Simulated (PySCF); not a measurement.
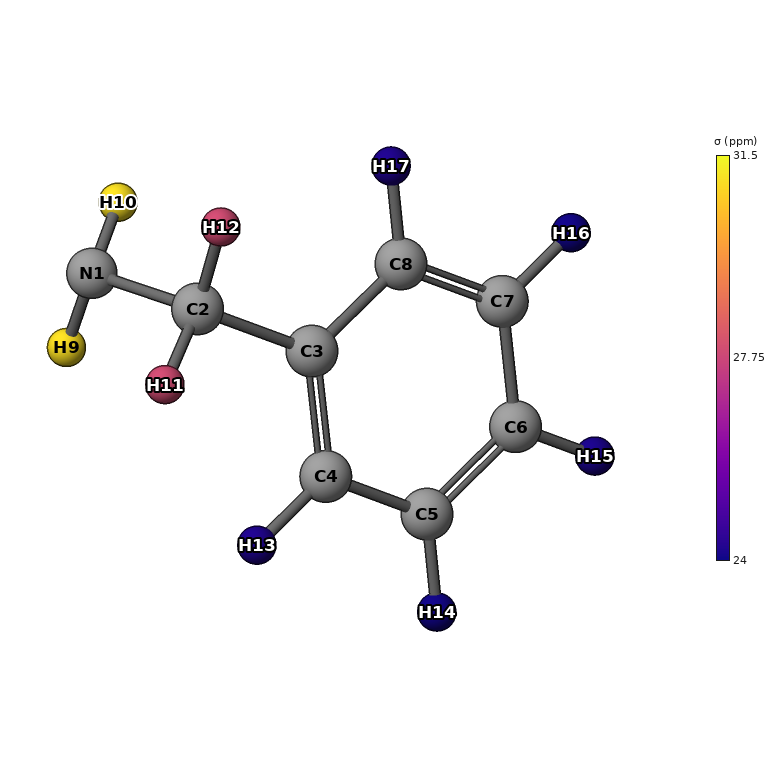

Atoms are coloured by their isotropic NMR shieldings (H only, the others grey). Computed geometry: GFN2-xTB optimisation. No frequency run is at hand to confirm it as a minimum. Properties computed with GIAO PBE0/pcSseg-1 NMR shielding, non-relativistic, gas phase (PySCF 2.14.0).

> Which H atom is the most shielded (lowest chemical shift)?

H9, H10 (31.03 ppm).

> Which H atom is the least shielded (highest chemical shift)?

H14, H16 (24.06 to 24.07 ppm).

> How wide is the range of H shifts?

6.97 ppm.

Give the isotropic NMR shieldings of the H atoms atom by atom.

```tsv
atom	σ (ppm)
H9	31.03
H10	31.03
H11	27.90
H12	27.90
H13	24.24
H14	24.07
H15	24.19
H16	24.06
H17	24.24
```

Cost: the PBE0/pcSseg-1 NMR shielding run behind this (17 atoms in its input) took 35 s (wall time) on one thread (processor not recorded).
